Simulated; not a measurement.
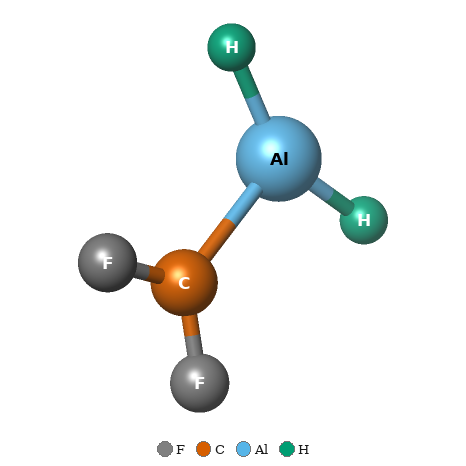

(Drawn from a calculation with the program.)

The picture shows a molecular structure as a ball-and-stick model. Every bond is drawn as one stick, whatever its order.

The species has charge +1 and is a spin singlet.

Describe the molecule.

The species is CH₂AlF₂⁺. This geometry has C2v symmetry. All atoms lie on one plane. Coordination: 1 C trigonal planar; 1 Al trigonal planar.

Time and hardware: the run behind this (6 atoms in its input) took 7 s of wall time on 2 threads of Intel Xeon Platinum 8488C. The host was shared, and the program was a development build.
